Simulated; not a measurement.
## Molecular dynamics of SiNH7F2 (part 1 of 2)

- system: SiNH7F2
- method: UKS B3LYP-D4/STO-3G

It belongs to a series of runs on one base structure; here: dynamics from the start. Figures and captions count atoms from 1; the log counts them from 0 in places.

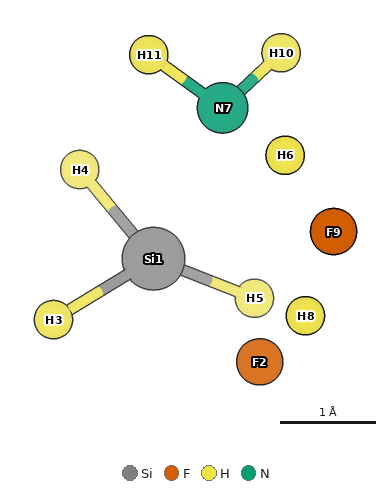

**Figure 1.** The structure as given in the input (ball-and-stick view, seen at a tilt; atoms are numbered from 1 in the order of the input).

**Input**
```yaml
crystal:
  periodic: [false, false, false]
  atoms:
    - { symbol: Si, position_ang: [-0.8872, -0.7108, -0.6424] }
    - { symbol: F, position_ang: [0.6624, 0.2125, -1.515] }
    - { symbol: H, position_ang: [-0.0379, -1.8601, -0.9087] }
    - { symbol: H, position_ang: [-1.9971, -1.3241, 0.1435] }
    - { symbol: H, position_ang: [-1.5931, 0.2908, -1.4213] }
    - { symbol: H, position_ang: [1.0858, 0.7873, 0.7804] }
    - { symbol: "N", position_ang: [-0.0873, 0.228, 1.082] }
    - { symbol: H, position_ang: [1.5161, 0.7447, -0.866] }
    - { symbol: F, position_ang: [2.033, 1.1594, 0.132] }
    - { symbol: H, position_ang: [-0.7296, 0.9325, 1.4079] }
    - { symbol: H, position_ang: [0.0349, -0.4603, 1.8075] }
magnetization:
  spin_polarized: true
basis:
  gaussian: { orbitals: STO-3G }
hamiltonian:
  xc: b3lyp
  dispersion: d4
md:
  timestep: 0.5
  n_steps: 150
  ensemble: nve
  temperature: 100.0
  initial_velocities: maxwell_boltzmann
  seed: 317222
```

Run on 1 thread of Arm Neoverse V2, 24 GiB of memory available, shared host.

Run as:
```bash
dft run input.yaml --threads 1 --pin off --max-ram 2048MiB --backend cpu --events-out ev --progress --plain --runs-dir out
```

**Log**
```
Engine: dft, aarch64-unknown-linux-gnu
Functional definition: B3LYP
  parameter a0 = 0.2
  parameter ax = 0.72
  parameter ac = 0.81
  exchange = (1 - a0 - ax)*slater_x + ax*b88_x + a0*exact_x
  correlation = (1 - ac)*vwn_rpa_c + ac*lyp_c
436 factors; integrals over basis functions are off by at most 1.0e-5 eV
mean field evaluation 1: about -14721.6533 eV, gradient 1.6e1 eV
mean field evaluation 2: about -14722.2665 eV, gradient 1.3e1 eV
mean field evaluation 4: about -14723.4476 eV, gradient 4.9e-1 eV
mean field evaluation 8: about -14723.4310 eV, gradient 1.6e-2 eV
mean field -14723.43104352 eV, -541.0761109492 hartree, gradient 3.7e-5 eV, S^2 0.000000; 0 other end points of the search recorded, 0 dependent functions left out
the calculation of the forces begins
reference -14723.43122106 eV, -541.0761174737 hartree; 23, 23 occupied and 8, 8 virtual orbitals, 436 factors
md step     0: t =     0.00 fs  T =   100.0 K  F+E_penalty+E_count = -14723.69040837 eV  E_kin = 0.116334 eV  conserved = -14723.57407437 eV  (23 SCF iters)
these checks for a lower state are left out or cut short: starts, cluster_reference, orbital_swaps, neighbouring_geometries, increment
436 factors; integrals over basis functions are off by at most 1.0e-5 eV
mean field evaluation 16: about -14723.4675 eV, gradient 8.4e-4 eV
mean field -14723.46747536 eV, -541.0774497949 hartree, gradient 1.9e-5 eV, S^2 0.000000; 0 other end points of the search recorded, 0 dependent functions left out
the calculation of the forces begins
reference -14723.46765262 eV, -541.0774563090 hartree; 23, 23 occupied and 8, 8 virtual orbitals, 436 factors
md step     1: t =     0.50 fs  T =   130.5 K  F+E_penalty+E_count = -14723.72684375 eV  E_kin = 0.151768 eV  conserved = -14723.57507542 eV  (22 SCF iters)
[... from here on the SCF iterations and repeated set-up lines of each step are left out, up to the last step ...]
md step     2: t =     1.00 fs  T =   178.1 K  F+E_penalty+E_count = -14723.78354392 eV  E_kin = 0.207182 eV  conserved = -14723.57636151 eV  (27 SCF iters)
md step     3: t =     1.50 fs  T =   226.2 K  F+E_penalty+E_count = -14723.84042562 eV  E_kin = 0.263168 eV  conserved = -14723.57725751 eV  (27 SCF iters)
md step     4: t =     2.00 fs  T =   262.6 K  F+E_penalty+E_count = -14723.88292379 eV  E_kin = 0.305463 eV  conserved = -14723.57746101 eV  (27 SCF iters)
md step     5: t =     2.50 fs  T =   283.5 K  F+E_penalty+E_count = -14723.90694789 eV  E_kin = 0.329863 eV  conserved = -14723.57708503 eV  (28 SCF iters)
md step     6: t =     3.00 fs  T =   293.3 K  F+E_penalty+E_count = -14723.91759800 eV  E_kin = 0.341160 eV  conserved = -14723.57643791 eV  (28 SCF iters)
md step     7: t =     3.50 fs  T =   299.8 K  F+E_penalty+E_count = -14723.92459334 eV  E_kin = 0.348773 eV  conserved = -14723.57581993 eV  (28 SCF iters)
md step     8: t =     4.00 fs  T =   311.3 K  F+E_penalty+E_count = -14723.93755552 eV  E_kin = 0.362129 eV  conserved = -14723.57542674 eV  (28 SCF iters)
md step     9: t =     4.50 fs  T =   333.0 K  F+E_penalty+E_count = -14723.96276445 eV  E_kin = 0.387418 eV  conserved = -14723.57534623 eV  (28 SCF iters)
md step    10: t =     5.00 fs  T =   366.2 K  F+E_penalty+E_count = -14724.00160787 eV  E_kin = 0.426021 eV  conserved = -14723.57558650 eV  (27 SCF iters, 3 dispersion substeps)
md step    11: t =     5.50 fs  T =   407.7 K  F+E_penalty+E_count = -14724.05038866 eV  E_kin = 0.474296 eV  conserved = -14723.57609290 eV  (28 SCF iters, 3 dispersion substeps)
md step    12: t =     6.00 fs  T =   450.9 K  F+E_penalty+E_count = -14724.10124867 eV  E_kin = 0.524505 eV  conserved = -14723.57674345 eV  (29 SCF iters, 3 dispersion substeps)
md step    13: t =     6.50 fs  T =   487.3 K  F+E_penalty+E_count = -14724.14427489 eV  E_kin = 0.566949 eV  conserved = -14723.57732559 eV  (29 SCF iters, 3 dispersion substeps)
md step    14: t =     7.00 fs  T =   510.1 K  F+E_penalty+E_count = -14724.17097423 eV  E_kin = 0.593419 eV  conserved = -14723.57755513 eV  (29 SCF iters, 3 dispersion substeps)
md step    15: t =     7.50 fs  T =   517.1 K  F+E_penalty+E_count = -14724.17869371 eV  E_kin = 0.601511 eV  conserved = -14723.57718223 eV  (29 SCF iters, 3 dispersion substeps)
md step    16: t =     8.00 fs  T =   514.0 K  F+E_penalty+E_count = -14724.17420998 eV  E_kin = 0.598007 eV  conserved = -14723.57620291 eV  (25 SCF iters, 3 dispersion substeps)
md step    17: t =     8.50 fs  T =   514.3 K  F+E_penalty+E_count = -14724.17336695 eV  E_kin = 0.598339 eV  conserved = -14723.57502806 eV  (28 SCF iters, 3 dispersion substeps)
md step    18: t =     9.00 fs  T =   533.1 K  F+E_penalty+E_count = -14724.19449427 eV  E_kin = 0.620129 eV  conserved = -14723.57436531 eV  (27 SCF iters, 3 dispersion substeps)
md step    19: t =     9.50 fs  T =   578.5 K  F+E_penalty+E_count = -14724.24771950 eV  E_kin = 0.672983 eV  conserved = -14723.57473678 eV  (27 SCF iters, 3 dispersion substeps)
md step    20: t =    10.00 fs  T =   645.8 K  F+E_penalty+E_count = -14724.32730768 eV  E_kin = 0.751287 eV  conserved = -14723.57602032 eV  (27 SCF iters, 3 dispersion substeps)
md step    21: t =    10.50 fs  T =   718.6 K  F+E_penalty+E_count = -14724.41349053 eV  E_kin = 0.835963 eV  conserved = -14723.57752799 eV  (27 SCF iters, 3 dispersion substeps)
md step    22: t =    11.00 fs  T =   777.2 K  F+E_penalty+E_count = -14724.48269988 eV  E_kin = 0.904166 eV  conserved = -14723.57853384 eV  (26 SCF iters, 3 dispersion substeps)
md step    23: t =    11.50 fs  T =   807.9 K  F+E_penalty+E_count = -14724.51862506 eV  E_kin = 0.939911 eV  conserved = -14723.57871429 eV  (27 SCF iters, 3 dispersion substeps)
md step    24: t =    12.00 fs  T =   807.5 K  F+E_penalty+E_count = -14724.51752932 eV  E_kin = 0.939346 eV  conserved = -14723.57818368 eV  (27 SCF iters, 3 dispersion substeps)
md step    25: t =    12.50 fs  T =   781.9 K  F+E_penalty+E_count = -14724.48692554 eV  E_kin = 0.909650 eV  conserved = -14723.57727507 eV  (27 SCF iters, 3 dispersion substeps)
md step    26: t =    13.00 fs  T =   742.9 K  F+E_penalty+E_count = -14724.44062528 eV  E_kin = 0.864296 eV  conserved = -14723.57632914 eV  (26 SCF iters, 3 dispersion substeps)
md step    27: t =    13.50 fs  T =   703.0 K  F+E_penalty+E_count = -14724.39338636 eV  E_kin = 0.817792 eV  conserved = -14723.57559476 eV  (27 SCF iters, 3 dispersion substeps)
md step    28: t =    14.00 fs  T =   671.9 K  F+E_penalty+E_count = -14724.35683406 eV  E_kin = 0.781616 eV  conserved = -14723.57521845 eV  (27 SCF iters, 3 dispersion substeps)
md step    29: t =    14.50 fs  T =   654.8 K  F+E_penalty+E_count = -14724.33698620 eV  E_kin = 0.761722 eV  conserved = -14723.57526460 eV  (27 SCF iters, 3 dispersion substeps)
md step    30: t =    15.00 fs  T =   651.1 K  F+E_penalty+E_count = -14724.33320199 eV  E_kin = 0.757488 eV  conserved = -14723.57571409 eV  (27 SCF iters, 3 dispersion substeps)
md step    31: t =    15.50 fs  T =   655.1 K  F+E_penalty+E_count = -14724.33853976 eV  E_kin = 0.762089 eV  conserved = -14723.57645099 eV  (26 SCF iters, 3 dispersion substeps)
md step    32: t =    16.00 fs  T =   657.2 K  F+E_penalty+E_count = -14724.34177746 eV  E_kin = 0.764545 eV  conserved = -14723.57723262 eV  (26 SCF iters, 3 dispersion substeps)
md step    33: t =    16.50 fs  T =   647.9 K  F+E_penalty+E_count = -14724.33138890 eV  E_kin = 0.753680 eV  conserved = -14723.57770856 eV  (28 SCF iters, 3 dispersion substeps)
md step    34: t =    17.00 fs  T =   621.8 K  F+E_penalty+E_count = -14724.30096563 eV  E_kin = 0.723407 eV  conserved = -14723.57755871 eV  (27 SCF iters, 3 dispersion substeps)
md step    35: t =    17.50 fs  T =   582.0 K  F+E_penalty+E_count = -14724.25386279 eV  E_kin = 0.677122 eV  conserved = -14723.57674088 eV  (23 SCF iters, 3 dispersion substeps)
md step    36: t =    18.00 fs  T =   539.6 K  F+E_penalty+E_count = -14724.20337378 eV  E_kin = 0.627692 eV  conserved = -14723.57568203 eV  (25 SCF iters, 3 dispersion substeps)
md step    37: t =    18.50 fs  T =   507.9 K  F+E_penalty+E_count = -14724.16596015 eV  E_kin = 0.590852 eV  conserved = -14723.57510812 eV  (25 SCF iters, 3 dispersion substeps)
md step    38: t =    19.00 fs  T =   494.2 K  F+E_penalty+E_count = -14724.15039915 eV  E_kin = 0.574916 eV  conserved = -14723.57548345 eV  (25 SCF iters, 3 dispersion substeps)
md step    39: t =    19.50 fs  T =   493.8 K  F+E_penalty+E_count = -14724.15103369 eV  E_kin = 0.574467 eV  conserved = -14723.57656698 eV  (25 SCF iters, 3 dispersion substeps)
md step    40: t =    20.00 fs  T =   493.2 K  F+E_penalty+E_count = -14724.15135288 eV  E_kin = 0.573746 eV  conserved = -14723.57760645 eV  (25 SCF iters, 3 dispersion substeps)
md step    41: t =    20.50 fs  T =   478.9 K  F+E_penalty+E_count = -14724.13513247 eV  E_kin = 0.557173 eV  conserved = -14723.57795979 eV  (25 SCF iters, 3 dispersion substeps)
md step    42: t =    21.00 fs  T =   446.0 K  F+E_penalty+E_count = -14724.09628132 eV  E_kin = 0.518797 eV  conserved = -14723.57748480 eV  (26 SCF iters, 3 dispersion substeps)
md step    43: t =    21.50 fs  T =   399.7 K  F+E_penalty+E_count = -14724.04142331 eV  E_kin = 0.464951 eV  conserved = -14723.57647206 eV  (26 SCF iters, 3 dispersion substeps)
md step    44: t =    22.00 fs  T =   352.8 K  F+E_penalty+E_count = -14723.98580162 eV  E_kin = 0.410437 eV  conserved = -14723.57536480 eV  (27 SCF iters, 3 dispersion substeps)
md step    45: t =    22.50 fs  T =   319.7 K  F+E_penalty+E_count = -14723.94650821 eV  E_kin = 0.371967 eV  conserved = -14723.57454073 eV  (21 SCF iters, 3 dispersion substeps)
md step    46: t =    23.00 fs  T =   311.4 K  F+E_penalty+E_count = -14723.93645458 eV  E_kin = 0.362227 eV  conserved = -14723.57422765 eV  (21 SCF iters, 3 dispersion substeps)
md step    47: t =    23.50 fs  T =   331.9 K  F+E_penalty+E_count = -14723.96059219 eV  E_kin = 0.386089 eV  conserved = -14723.57450327 eV  (20 SCF iters, 3 dispersion substeps)
md step    48: t =    24.00 fs  T =   377.6 K  F+E_penalty+E_count = -14724.01455651 eV  E_kin = 0.439241 eV  conserved = -14723.57531538 eV  (25 SCF iters, 3 dispersion substeps)
md step    49: t =    24.50 fs  T =   437.5 K  F+E_penalty+E_count = -14724.08549203 eV  E_kin = 0.508997 eV  conserved = -14723.57649537 eV  (26 SCF iters, 3 dispersion substeps)
md step    50: t =    25.00 fs  T =   496.1 K  F+E_penalty+E_count = -14724.15490446 eV  E_kin = 0.577162 eV  conserved = -14723.57774238 eV  (25 SCF iters, 3 dispersion substeps)
md step    51: t =    25.50 fs  T =   537.2 K  F+E_penalty+E_count = -14724.20357596 eV  E_kin = 0.624933 eV  conserved = -14723.57864297 eV  (25 SCF iters, 3 dispersion substeps)
md step    52: t =    26.00 fs  T =   549.6 K  F+E_penalty+E_count = -14724.21811576 eV  E_kin = 0.639343 eV  conserved = -14723.57877241 eV  (25 SCF iters, 3 dispersion substeps)
md step    53: t =    26.50 fs  T =   532.4 K  F+E_penalty+E_count = -14724.19734969 eV  E_kin = 0.619413 eV  conserved = -14723.57793671 eV  (25 SCF iters, 3 dispersion substeps)
md step    54: t =    27.00 fs  T =   497.2 K  F+E_penalty+E_count = -14724.15483180 eV  E_kin = 0.578384 eV  conserved = -14723.57644812 eV  (22 SCF iters, 3 dispersion substeps)
md step    55: t =    27.50 fs  T =   462.9 K  F+E_penalty+E_count = -14724.11365826 eV  E_kin = 0.538544 eV  conserved = -14723.57511422 eV  (26 SCF iters, 3 dispersion substeps)
md step    56: t =    28.00 fs  T =   446.5 K  F+E_penalty+E_count = -14724.09419582 eV  E_kin = 0.519468 eV  conserved = -14723.57472769 eV  (26 SCF iters, 3 dispersion substeps)
md step    57: t =    28.50 fs  T =   453.0 K  F+E_penalty+E_count = -14724.10237541 eV  E_kin = 0.526961 eV  conserved = -14723.57541488 eV  (26 SCF iters, 3 dispersion substeps)
md step    58: t =    29.00 fs  T =   473.8 K  F+E_penalty+E_count = -14724.12778010 eV  E_kin = 0.551222 eV  conserved = -14723.57655859 eV  (26 SCF iters, 3 dispersion substeps)
md step    59: t =    29.50 fs  T =   494.5 K  F+E_penalty+E_count = -14724.15262212 eV  E_kin = 0.575241 eV  conserved = -14723.57738140 eV  (26 SCF iters, 3 dispersion substeps)
md step    60: t =    30.00 fs  T =   503.7 K  F+E_penalty+E_count = -14724.16343950 eV  E_kin = 0.585932 eV  conserved = -14723.57750770 eV  (27 SCF iters, 3 dispersion substeps)
md step    61: t =    30.50 fs  T =   498.7 K  F+E_penalty+E_count = -14724.15720188 eV  E_kin = 0.580157 eV  conserved = -14723.57704464 eV  (27 SCF iters, 3 dispersion substeps)
md step    62: t =    31.00 fs  T =   484.7 K  F+E_penalty+E_count = -14724.14018865 eV  E_kin = 0.563860 eV  conserved = -14723.57632861 eV  (27 SCF iters, 3 dispersion substeps)
md step    63: t =    31.50 fs  T =   470.5 K  F+E_penalty+E_count = -14724.12304983 eV  E_kin = 0.547370 eV  conserved = -14723.57567988 eV  (26 SCF iters, 3 dispersion substeps)
md step    64: t =    32.00 fs  T =   464.6 K  F+E_penalty+E_count = -14724.11577268 eV  E_kin = 0.540474 eV  conserved = -14723.57529892 eV  (26 SCF iters, 3 dispersion substeps)
md step    65: t =    32.50 fs  T =   472.0 K  F+E_penalty+E_count = -14724.12433518 eV  E_kin = 0.549066 eV  conserved = -14723.57526949 eV  (25 SCF iters, 3 dispersion substeps)
md step    66: t =    33.00 fs  T =   493.1 K  F+E_penalty+E_count = -14724.14918826 eV  E_kin = 0.573595 eV  conserved = -14723.57559374 eV  (26 SCF iters, 3 dispersion substeps)
md step    67: t =    33.50 fs  T =   523.4 K  F+E_penalty+E_count = -14724.18513965 eV  E_kin = 0.608926 eV  conserved = -14723.57621413 eV  (25 SCF iters, 3 dispersion substeps)
md step    68: t =    34.00 fs  T =   554.8 K  F+E_penalty+E_count = -14724.22237917 eV  E_kin = 0.645386 eV  conserved = -14723.57699277 eV  (25 SCF iters, 3 dispersion substeps)
md step    69: t =    34.50 fs  T =   576.9 K  F+E_penalty+E_count = -14724.24883824 eV  E_kin = 0.671150 eV  conserved = -14723.57768839 eV  (25 SCF iters, 3 dispersion substeps)
md step    70: t =    35.00 fs  T =   581.2 K  F+E_penalty+E_count = -14724.25414765 eV  E_kin = 0.676176 eV  conserved = -14723.57797155 eV  (25 SCF iters, 3 dispersion substeps)
md step    71: t =    35.50 fs  T =   564.9 K  F+E_penalty+E_count = -14724.23474058 eV  E_kin = 0.657183 eV  conserved = -14723.57755804 eV  (25 SCF iters, 3 dispersion substeps)
md step    72: t =    36.00 fs  T =   534.2 K  F+E_penalty+E_count = -14724.19790822 eV  E_kin = 0.621445 eV  conserved = -14723.57646317 eV  (23 SCF iters, 3 dispersion substeps)
md step    73: t =    36.50 fs  T =   503.6 K  F+E_penalty+E_count = -14724.16106088 eV  E_kin = 0.585873 eV  conserved = -14723.57518766 eV  (26 SCF iters, 3 dispersion substeps)
md step    74: t =    37.00 fs  T =   489.4 K  F+E_penalty+E_count = -14724.14381905 eV  E_kin = 0.569298 eV  conserved = -14723.57452068 eV  (25 SCF iters, 3 dispersion substeps)
md step    75: t =    37.50 fs  T =   499.7 K  F+E_penalty+E_count = -14724.15624882 eV  E_kin = 0.581316 eV  conserved = -14723.57493256 eV  (26 SCF iters, 3 dispersion substeps)
md step    76: t =    38.00 fs  T =   529.4 K  F+E_penalty+E_count = -14724.19201083 eV  E_kin = 0.615874 eV  conserved = -14723.57613669 eV  (26 SCF iters, 3 dispersion substeps)
md step    77: t =    38.50 fs  T =   563.2 K  F+E_penalty+E_count = -14724.23256020 eV  E_kin = 0.655217 eV  conserved = -14723.57734295 eV  (27 SCF iters, 3 dispersion substeps)
md step    78: t =    39.00 fs  T =   585.3 K  F+E_penalty+E_count = -14724.25885443 eV  E_kin = 0.680953 eV  conserved = -14723.57790191 eV  (27 SCF iters, 3 dispersion substeps)
md step    79: t =    39.50 fs  T =   587.7 K  F+E_penalty+E_count = -14724.26132063 eV  E_kin = 0.683644 eV  conserved = -14723.57767677 eV  (26 SCF iters, 3 dispersion substeps)
md step    80: t =    40.00 fs  T =   572.0 K  F+E_penalty+E_count = -14724.24242456 eV  E_kin = 0.665487 eV  conserved = -14723.57693718 eV  (26 SCF iters, 3 dispersion substeps)
md step    81: t =    40.50 fs  T =   547.4 K  F+E_penalty+E_count = -14724.21291888 eV  E_kin = 0.636841 eV  conserved = -14723.57607743 eV  (27 SCF iters, 3 dispersion substeps)
md step    82: t =    41.00 fs  T =   524.7 K  F+E_penalty+E_count = -14724.18583149 eV  E_kin = 0.610413 eV  conserved = -14723.57541898 eV  (27 SCF iters, 3 dispersion substeps)
md step    83: t =    41.50 fs  T =   512.5 K  F+E_penalty+E_count = -14724.17134773 eV  E_kin = 0.596209 eV  conserved = -14723.57513882 eV  (27 SCF iters, 3 dispersion substeps)
md step    84: t =    42.00 fs  T =   514.5 K  F+E_penalty+E_count = -14724.17381940 eV  E_kin = 0.598533 eV  conserved = -14723.57528625 eV  (27 SCF iters, 3 dispersion substeps)
md step    85: t =    42.50 fs  T =   528.7 K  F+E_penalty+E_count = -14724.19085108 eV  E_kin = 0.615040 eV  conserved = -14723.57581142 eV  (27 SCF iters, 3 dispersion substeps)
md step    86: t =    43.00 fs  T =   548.0 K  F+E_penalty+E_count = -14724.21409097 eV  E_kin = 0.637514 eV  conserved = -14723.57657666 eV  (28 SCF iters, 3 dispersion substeps)
md step    87: t =    43.50 fs  T =   562.3 K  F+E_penalty+E_count = -14724.23151393 eV  E_kin = 0.654158 eV  conserved = -14723.57735638 eV  (28 SCF iters, 3 dispersion substeps)
md step    88: t =    44.00 fs  T =   561.6 K  F+E_penalty+E_count = -14724.23114331 eV  E_kin = 0.653298 eV  conserved = -14723.57784528 eV  (27 SCF iters, 3 dispersion substeps)
md step    89: t =    44.50 fs  T =   540.0 K  F+E_penalty+E_count = -14724.20590521 eV  E_kin = 0.628169 eV  conserved = -14723.57773647 eV  (27 SCF iters, 3 dispersion substeps)
md step    90: t =    45.00 fs  T =   499.7 K  F+E_penalty+E_count = -14724.15825701 eV  E_kin = 0.581356 eV  conserved = -14723.57690103 eV  (24 SCF iters, 3 dispersion substeps)
md step    91: t =    45.50 fs  T =   452.3 K  F+E_penalty+E_count = -14724.10180233 eV  E_kin = 0.526205 eV  conserved = -14723.57559694 eV  (27 SCF iters, 3 dispersion substeps)
md step    92: t =    46.00 fs  T =   414.7 K  F+E_penalty+E_count = -14724.05695990 eV  E_kin = 0.482481 eV  conserved = -14723.57447909 eV  (26 SCF iters, 3 dispersion substeps)
md step    93: t =    46.50 fs  T =   401.2 K  F+E_penalty+E_count = -14724.04095072 eV  E_kin = 0.466735 eV  conserved = -14723.57421594 eV  (26 SCF iters, 3 dispersion substeps)
md step    94: t =    47.00 fs  T =   415.1 K  F+E_penalty+E_count = -14724.05786334 eV  E_kin = 0.482901 eV  conserved = -14723.57496250 eV  (27 SCF iters, 3 dispersion substeps)
md step    95: t =    47.50 fs  T =   447.1 K  F+E_penalty+E_count = -14724.09635348 eV  E_kin = 0.520122 eV  conserved = -14723.57623107 eV  (27 SCF iters, 3 dispersion substeps)
md step    96: t =    48.00 fs  T =   480.9 K  F+E_penalty+E_count = -14724.13679528 eV  E_kin = 0.559483 eV  conserved = -14723.57731235 eV  (28 SCF iters, 3 dispersion substeps)
md step    97: t =    48.50 fs  T =   502.2 K  F+E_penalty+E_count = -14724.16194768 eV  E_kin = 0.584178 eV  conserved = -14723.57777000 eV  (28 SCF iters, 3 dispersion substeps)
md step    98: t =    49.00 fs  T =   504.0 K  F+E_penalty+E_count = -14724.16386456 eV  E_kin = 0.586275 eV  conserved = -14723.57758950 eV  (28 SCF iters, 3 dispersion substeps)
md step    99: t =    49.50 fs  T =   487.9 K  F+E_penalty+E_count = -14724.14455152 eV  E_kin = 0.567536 eV  conserved = -14723.57701571 eV  (28 SCF iters, 3 dispersion substeps)
md step   100: t =    50.00 fs  T =   460.8 K  F+E_penalty+E_count = -14724.11245743 eV  E_kin = 0.536115 eV  conserved = -14723.57634252 eV  (27 SCF iters, 3 dispersion substeps)
md step   101: t =    50.50 fs  T =   431.6 K  F+E_penalty+E_count = -14724.07792210 eV  E_kin = 0.502125 eV  conserved = -14723.57579663 eV  (27 SCF iters, 3 dispersion substeps)
md step   102: t =    51.00 fs  T =   407.4 K  F+E_penalty+E_count = -14724.04950077 eV  E_kin = 0.473992 eV  conserved = -14723.57550883 eV  (27 SCF iters, 3 dispersion substeps)
md step   103: t =    51.50 fs  T =   392.2 K  F+E_penalty+E_count = -14724.03174893 eV  E_kin = 0.456219 eV  conserved = -14723.57552976 eV  (27 SCF iters, 3 dispersion substeps)
md step   104: t =    52.00 fs  T =   385.6 K  F+E_penalty+E_count = -14724.02436752 eV  E_kin = 0.448529 eV  conserved = -14723.57583832 eV  (28 SCF iters, 3 dispersion substeps)
md step   105: t =    52.50 fs  T =   383.6 K  F+E_penalty+E_count = -14724.02256601 eV  E_kin = 0.446225 eV  conserved = -14723.57634147 eV  (28 SCF iters, 3 dispersion substeps)
```

Time and hardware: the B3LYP-D4/STO-3G dynamics run behind this (11 atoms in its input) took 5.6 min of wall time on one thread of Arm Neoverse V2. The machine was shared, so the time is rough. The program was a development build.
